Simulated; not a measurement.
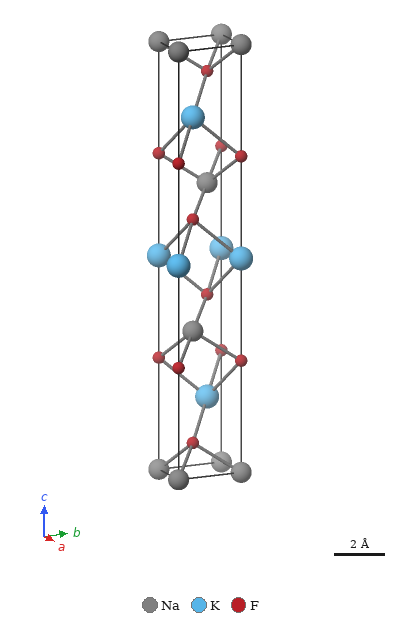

Figure 1. The structure (ball-and-stick view of the cell 3 times as large as that of the calculation, set on its symmetry axes, seen slightly off an axis). An atom can appear more than once, as a periodic image. Near neighbours in the periodic cell (some may lie outside the picture): Na has 6 F at 2.37 Å; K has 6 F at 2.60 Å; F has 3 K at 2.60 Å and 3 Na at 2.37 Å.

**Run report: KNaF2, Wannier-function calculation**

- system: KNaF2 (4 atoms in the cell)
- method: maximally localised Wannier functions of r2SCAN bands, plane waves, PAW, no spin polarisation

The structure was built on a prototype by a generator; it need not be a known phase. The geometry comes from this level: r2SCAN. It belongs to a series of runs on one base structure; here: cation s and anion p, disentangled.

### Log
```
basis.fft_grid_basis auto: the FFT boxes are laid along the combinations [[1, 0, -1], [0, 1, -1], [0, 0, 1]] of the cell's own vectors, 3.478, 3.478 and 6.152 Å long. The dense box has 27×27×45 points. Along the cell's own vectors, as sized, it would have 45×45×45, 2.78 times as many. Of the 12 symmetry operations that the crystal satisfies within crystal.symmetry.tolerance (time reversal apart; of a slab, those that keep its plane) the dense box along the cell's own vectors carries 12, and the one as laid loses 8 of those. basis.fft_grid_basis: typed keeps the cell's own vectors: state it where this run's energies or levels are differenced outside the engine with another run's, or held beside a run that keeps those vectors.
scf.n_extra_bands = 8 over 16 filled bands (N_el = 32.0): the run solves 24 bands
Engine: dft, aarch64-unknown-linux-gnu
Pseudopotentials: kind: paw
Pseudopotential: Na, paw, valence charge 9, recommended cutoff 500 eV (meta_gga), Na.paw
Pseudopotential: K, paw, valence charge 9, recommended cutoff 500 eV (meta_gga), K.paw
Pseudopotential: F, paw, valence charge 7, recommended cutoff 500 eV (meta_gga), F.paw
Functional definition: r2SCAN
  parameter k0 = 0.174
  parameter k1 = 0.065
  parameter a1 = 4.9479
  exchange = r2scan_x(k0 = k0, k1 = k1, a1 = a1)
  correlation = r2scan_c
Crystal: 4 atoms, lattice volume = 60.932 Å³
Basis set: ecut = 500 eV, 1545 PW (Γ), FFT grids on a1−a3, a2−a3, a3, exchange–correlation on 108×108×180 points (64 copies of the dense FFT grid, shifted against one another)
Bands: 24, of which v1, the nominal top of the filled ones, is band 16 counted from 1 (15 counted from 0)
Symmetry: 12 space group operations
Space group: R-3m (ITA 166), of the structure as read, at distance tolerance 3.9e-5 Å
k-points: 32 of 216
Non-local potential: Na, projectors of the file, l = 0: 3, l = 1: 2, l = 2: 1
Non-local potential: K, projectors of the file, l = 0: 3, l = 1: 2, l = 2: 2
Non-local potential: F, projectors of the file, l = 0: 2, l = 1: 2, l = 2: 1
PAW form: soft (Blöchl's): semilocal exchange-correlation on the pseudo side does not see the compensation charge
PAW frozen core: Na, regenerated for the run's functional (the file was generated under x = pbe(κ = 0.804, μ = 0.2195149727645171), c = pbe(β = 0.06672455060314922))
PAW frozen core: K, regenerated for the run's functional (the file was generated under x = pbe(κ = 0.804, μ = 0.2195149727645171), c = pbe(β = 0.06672455060314922))
PAW frozen core: F, regenerated for the run's functional (the file was generated under x = pbe(κ = 0.804, μ = 0.2195149727645171), c = pbe(β = 0.06672455060314922))
PAW one-centre angular grid: Na, 302 points (default); XC on 339 of its mesh's 2595 points in the sphere
PAW one-centre angular grid: K, 302 points (default); XC on 160 Gauss nodes
PAW one-centre angular grid: F, 302 points (default); XC on 160 Gauss nodes
Initial density: superposition of atomic densities (neutral atoms: chi_scale 0, normalization atom), corrected by the library's trained network
Initial wavefunctions: pseudopotential atomic-orbital guess
Functional: x = r2scan, c = r2scan; τ floored in thin density (d = 2e-4 eV/Å³)
SCF iter   1: F=—  HF=-4656.342415 eV  |F-HF|=—  |Δ(HF+E_count)|=         —  Δρ=8.59e-3  dr2=3.57e-2  dr2_τ=5.54e-2  ethr=1.77e-3  ⟨swp⟩=4.4  Hψ=3200  notcnv=0  defer=124
preconditioner: auto → none  [insulator: Δε(μ)=7.249 eV  Ē_g=23.600 eV  n_scr=16 (ndim 8)  ℏωp=26.1 eV  f_vac=0.103  ε∞_Penn≈2.2]
SCF iter   2: F=—  HF=-4656.412739 eV  |F-HF|=—  |Δ(HF+E_count)|=   7.03e-2  Δρ=4.89e-3  dr2=4.67e-3  dr2_τ=1.39e-3  ethr=1.12e-4  ⟨swp⟩=3.0  Hψ=1624  notcnv=0  defer=192
SCF iter   3: F=—  HF=-4656.411933 eV  |F-HF|=—  |Δ(HF+E_count)|=   8.07e-4  Δρ=1.34e-3  dr2=5.68e-4  dr2_τ=1.15e-4  ethr=1.46e-5  ⟨swp⟩=2.0  Hψ=1213  notcnv=0  defer=192
SCF iter   4: F=—  HF=-4656.411888 eV  |F-HF|=—  |Δ(HF+E_count)|=   4.47e-5  Δρ=5.25e-4  dr2=5.14e-5  dr2_τ=1.20e-5  ethr=1.77e-6  ⟨swp⟩=2.0  Hψ=793  notcnv=0  defer=182
SCF iter   5: F=—  HF=-4656.411890 eV  |F-HF|=—  |Δ(HF+E_count)|=   1.75e-6  Δρ=7.34e-5  dr2=9.17e-7  dr2_τ=3.86e-7  ethr=1.61e-7  ⟨swp⟩=3.0  Hψ=899  notcnv=0  defer=67
SCF iter   6: F=-4656.411890 eV  HF=-4656.411890 eV  |F-HF|=2.69e-8  |Δ(HF+E_count)|=   4.77e-7  Δρ=1.03e-5  dr2=1.70e-8  dr2_τ=7.38e-9  ethr=3.13e-10  ⟨swp⟩=8.8  Hψ=3581  notcnv=0
SCF 1 converged in 6 iterations: F = -4656.411890 eV  dr2 = 1.70e-8
  greatest PAW one-centre occupation: 1.000 electrons in one spin orbital (limit 2), on the Na atom at site 0 (counted from 0), in its partial waves of l = 0
```

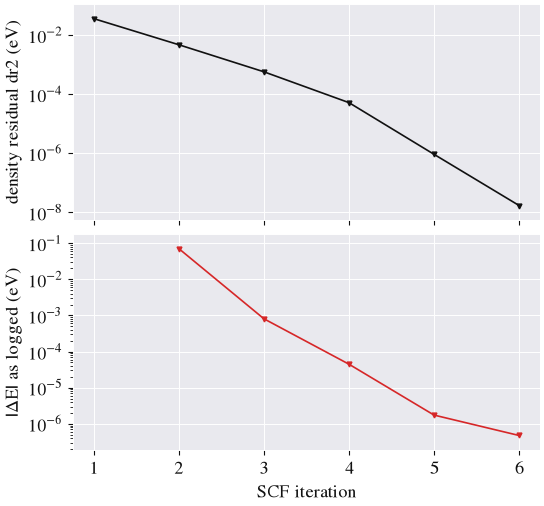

Figure 2. Convergence of the self-consistent field: density residual dr2 and size of the energy change against the SCF iteration. The residual falls at every step.

```
NSCF: frozen V_eff on 73 k-points
NSCF: frozen V_eff on 35 k-points
the Wannier pass solved 35 of the 216 points of its mesh, and has the states at the others by symmetry: states obtained by the crystal's operations at points that were solved too leave a residual of 3.48e-13 eV (read by the count's bands and the next), within 8.33e-6 eV
NSCF: frozen V_eff on 35 k-points
the Wannier pass solved 35 of the 216 points of its mesh, and has the states at the others by symmetry: states obtained by the crystal's operations at points that were solved too leave a residual of 2.97e-13 eV (read by the count's bands and the next), within 8.33e-6 eV
SCF converged after 6 iterations
Free energy (F): -4656.411890 eV
Harris-Foulkes:  -4656.411890 eV  (|F-HF|=2.69e-8)
Internal energy: -4656.411890 eV  (E = F + TS)
E sigma→0 (E₀):  -4656.411890 eV
Fermi energy:    1.045613 eV
--- Per-component energies (eV) ---
  E_band       = -381.168466
  E_kinetic    = 794.904669
  E_local      = -2843.992523  (includes V_loc(G=0)·N_el)
  E_nonlocal   = 273.988733
  E_hartree    = 1027.534923
  E_xc         = -332.031803
  E_vxc        = -478.415946  (∫ρ·V_xc dr)
  E_paw        = -1461.408009  (= ΣΔE_a)
  E_vpaw       = -216.429246  (= ΣTr[D̂ρ^β])
  E_aug_tail   = 0.002015  (compensation charges beyond the density's cutoff)
  E_vtau       = 33.707351  (kinetic-family band-sum trace: ∫τ·v_τ [+ j·A + Jᵃ·Aᵃ] dr)
  E_ewald      = -2115.124661
  E_core_change = -0.285235  (= ΣΔE_core)
  E_smearing   = -0.000000  (= −TS)
  E_closure    = -0.000000  (closes the sum)
  Σ components = -4656.411890   (vs F -4656.411890, Δ=0.00e0)
--- Band table (eV; the first three rows and the last of 32) ---
  k-point 0: bands = ["-48.1177", "-26.0834", "-19.2883", "-19.0234", "-18.4973", "-18.4973", "-18.2795", "-8.6150", "-8.4674", "-8.4674", "-0.1087", "0.6948", "0.6948", "0.9962", "0.9962", "1.0456", "8.0255", "11.0273", "12.4176", "13.2528", "13.2528", "15.3229", "15.3229", "16.4874"]
  k-point 1: bands = ["-48.1168", "-26.0500", "-19.2338", "-19.1060", "-18.5011", "-18.4206", "-18.3201", "-8.6626", "-8.6218", "-8.5167", "0.0353", "0.6295", "0.6733", "0.7069", "0.9597", "0.9645", "8.8254", "11.2824", "11.9797", "13.5056", "13.7996", "15.3599", "15.3609", "16.6514"]
  k-point 2: bands = ["-48.1151", "-25.9820", "-19.2526", "-19.0687", "-18.5086", "-18.4792", "-18.2652", "-9.0152", "-8.6495", "-8.6133", "0.0547", "0.3692", "0.5494", "0.6110", "0.8700", "0.9067", "10.4062", "10.8779", "12.8194", "13.7389", "14.9815", "15.2192", "15.6619", "17.0788"]
  k-point 31: bands = ["-48.1177", "-26.0834", "-19.2193", "-19.1148", "-18.4973", "-18.4973", "-18.2571", "-8.6116", "-8.4677", "-8.4677", "0.2218", "0.5954", "0.8358", "0.8358", "0.8520", "0.8520", "9.3546", "9.8977", "11.6524", "13.3016", "13.3016", "15.2768", "15.2768", "16.5761"]
Wannier search: line search 1 of at most 3000: gauge-dependent spread (as the search counts it) 47.6706110 Å², largest recent change 4.6e1 Å² and fall left 2.6e1 Å² against conv_tol 1.0e-8 Å², 0 stops escaped
```

### File wannier.spreads.toml
```
omega_i_ang2 = 9.11650880848157
omega_d_ang2 = 0.00008677474229023058
omega_od_ang2 = 0.1746150678763531
omega_total_ang2 = 9.291210651100213
least_projectability = 1.4645598935086788e-5
b_vectors_match_mmn = true
n_iter = 28
converged = true
rejected_fitted_steps = 0
dis_converged = true
dis_n_iter = 792
dis_n_moved = 0
dis_level_miss = 0.0027751440610266115

[[wannier]]
r = [0.020148486633642892, 0.011632734250170109, 12.911566549157328]
spread = 0.6477632023888873

[[wannier]]
r = [-0.02014848668793047, 0.01163273425888688, 12.91156654918762]
spread = 0.6477632024809168

[[wannier]]
r = [0.000000000028017614426104337, -0.02326546851557989, 12.911566549250642]
spread = 0.6477632027374511

[[wannier]]
r = [-0.020148486365046316, -0.01163273401921916, 4.534949134804969]
spread = 0.6477632038329588

[[wannier]]
r = [0.020148486363684905, -0.011632734060776813, 4.534949134775143]
spread = 0.647763203930019

[[wannier]]
r = [-0.000000000009016758438497118, 0.02326546808559722, 4.534949134764506]
spread = 0.6477632039561811

[[wannier]]
r = [0.000000000010881778117185087, 0.000000000022124205630497705, 8.723257791869882]
spread = 2.2296862019926493

[[wannier]]
r = [1.7391397325488673, 1.0040927926009315, 5.81550525365663]
spread = 3.174945229779958

[[curvature_check]]
after_line_search = 17
omega_tilde_before_ang2 = 0.17740460438884387
krylov_steps = 27
lowest_ritz_value_ang2 = -0.0052362294700788676
residual_ang2 = 2.5816105876399885e-19
settled = true
first_negative_step = 3
curvature_along_ang2 = -0.0052362095893659505
angle_rad = 0.8678800042245582
omega_tilde_after_ang2 = 0.17591384971948237
outcome = "escaped"

[[curvature_check]]
after_line_search = 28
omega_tilde_before_ang2 = 0.17470184261864333
krylov_steps = 22
lowest_ritz_value_ang2 = 0.005043360106016825
residual_ang2 = 6.565653087847037e-11
settled = true
outcome = "no-negative-curvature"
```

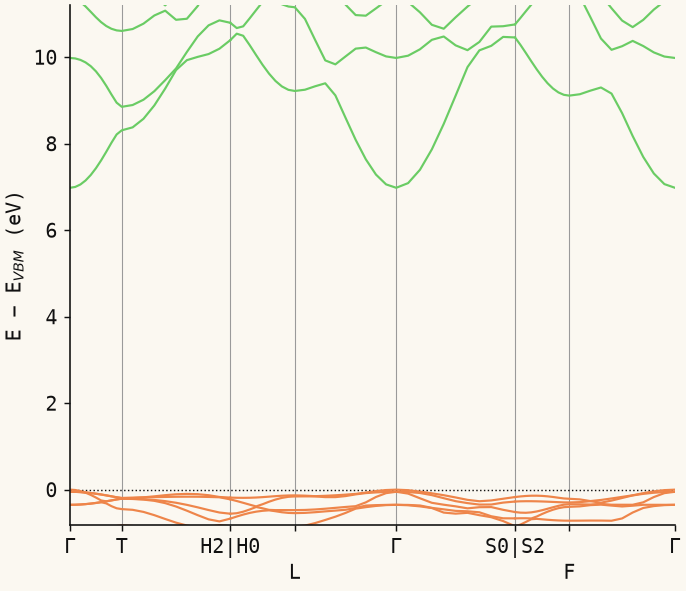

Figure 3. Band structure along Γ–T–H2|H0–L–Γ–S0|S2–F–Γ, with energies from the valence-band top. There is a gap of 6.98 eV on this path, direct, at Γ.

This output came from the following input.

### The input
```yaml
crystal:
  lattice:
    - [1.7391397325, 1.0040927927, 5.8155052281]
    - [-1.7391397325, 1.0040927927, 5.8155052281]
    - [0.0, -2.0081855854, 5.8155052281]
  atoms:
    - { symbol: Na, position: [1.0, 0.0, 0.0] }
    - { symbol: K, position: [0.5, 0.5, 0.5] }
    - { symbol: F, position: [0.2610994601, 0.2610994601, 0.2610994601] }
    - { symbol: F, position: [0.7389005399, 0.7389005399, 0.7389005399] }
kpoints:
  mp_grid: { grid: [6, 6, 6] }
  band_path:
    path:
      - [[0.0, 0.0, 0.0], [0.5, 0.5, 0.5], [0.8134595047547, 0.1865404952453, 0.5]]
      - [[0.5, -0.1865404952453, 0.1865404952453], [0.5, -2.5977103119e-16, -3.220635788398e-16], [0.0, 0.0, 0.0], [0.3432702476226, -0.3432702476226, 5.218614564392e-18]]
      - [[0.6567297523774, -8.266599499105e-17, 0.3432702476226], [0.5, 1.75788289734e-16, 0.5], [0.0, 0.0, 0.0]]
    npoints: 10
hamiltonian:
  xc: r2scan
scf:
  occupations: { method: fixed }
  n_extra_bands: 8
output:
  forces: false
  stress: false
  eigenvalues: true
  wannier:
    kmesh: [6, 6, 6]
    projections:
      - { species: Na, l: s, shell: 3 }
      - { species: K, l: s, shell: 4 }
      - { species: F, l: p, shell: 2 }
    minimise: true
    write_hr: true
    conv_tol: 1.0e-08
    max_iter: 3000
    disentanglement: { window: [-8.95, 20.03], frozen_window: [-5.95, 8.83] }
```

### File wannier.win
```
! dft wannier90 interface
! projections by site (counted from 0) and shell: 0 3S, 1 4S, 2 2P, 3 2P
! states of the run's bands (counted from 1): 1-27
num_bands = 27
num_wann  = 8
num_iter  = 2000
conv_tol = 1e-8
conv_window = 5
dis_win_min = -8.95
dis_win_max = 20.03
dis_froz_min = -5.95
dis_froz_max = 8.83
dis_num_iter = 10000
guiding_centres = true
write_hr = true

begin unit_cell_cart
Ang
        1.739139732485062       1.0040927927086245             5.8155052281
       -1.739139732485062       1.0040927927086245             5.8155052281
                      0.0       -2.008185585417249             5.8155052281
end unit_cell_cart

begin atoms_frac
Na                       1.0                      0.0                      0.0
K                        0.5                      0.5                      0.5
F               0.2610994601             0.2610994601             0.2610994601
F               0.7389005399             0.7389005399             0.7389005399
end atoms_frac

mp_grid = 6 6 6
```

Command:
```bash
dft run input.yaml --threads 4 --pin off --max-ram 3686MiB --backend cpu --events-out ev --progress --plain --runs-dir out
```

### Key numbers

```csv
quantity,value
outcome,converged
space group (tolerance 0.01 Å),R-3m (166)
electrons treated,32
free energy,−4656.4119 eV
total spread of the Wannier functions,9.291 Å²
Fermi energy,1.046 eV
gap on the k-point mesh,6.98 eV
hardware,"4 threads of Arm Neoverse V1, 24 GiB of memory available, shared host"
wall time,11 s (CPU time 39 s)
peak memory,0.54 GiB
```
